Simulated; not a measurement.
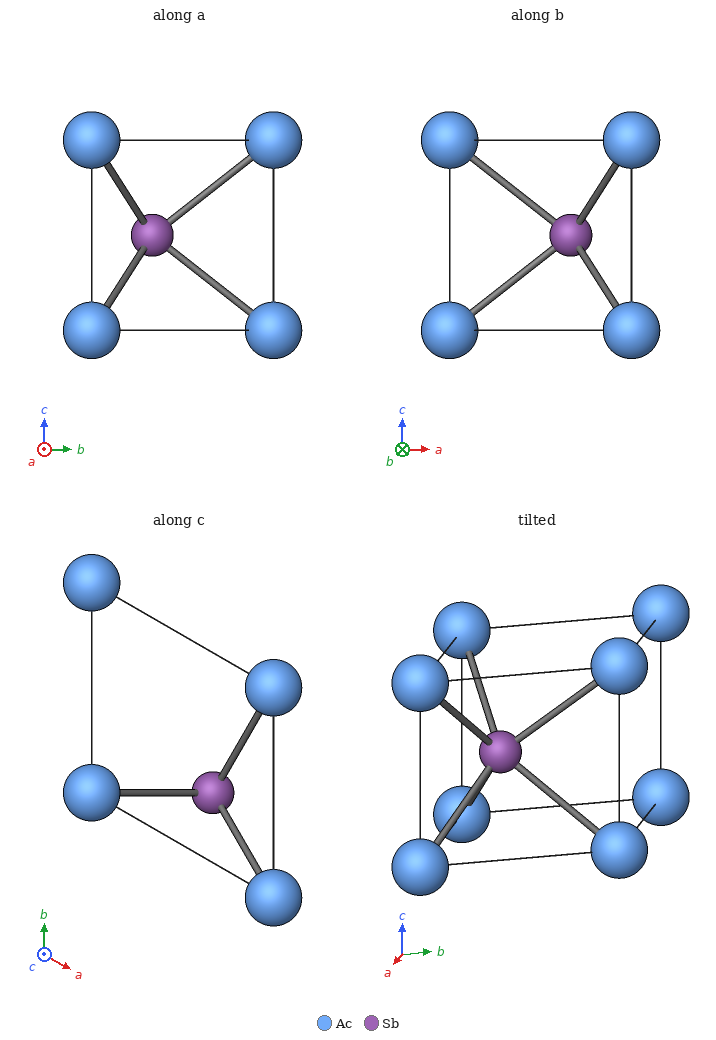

The image is a ball-and-stick drawing of a crystal, viewed along the a axis, along the b axis, along the c axis and slightly off an axis. One conventional unit cell is outlined, and atoms on its boundary appear in each equivalent place.

Lattice parameters: a = 4.836 Å, b = 4.836 Å, c = 4.383 Å, α = 90.00°, β = 90.00°, γ = 120.00°.

> Turn the picture into a table of Wyckoff sites.

Space group P-6m2 (No. 187).
```json
{"atom": "Ac", "site": "1a", "x": "0.0000", "y": "0.0000", "z": "0.0000"}
{"atom": "Sb", "site": "1f", "x": "0.6667", "y": "0.3333", "z": "0.5000"}
```

Origin of the cell: a structure type filled with these elements by a generator (whether the compound takes this form wasn't checked). It was relaxed at fixed volume with DFT PBE, scalar-relativistic, plane waves, PAW.

Time and hardware: the PBE fixed-volume relaxation behind this (2 atoms in its input) took 9.2 s on 2 threads of Arm Neoverse V1. The host was shared with other jobs. The program was a development build.
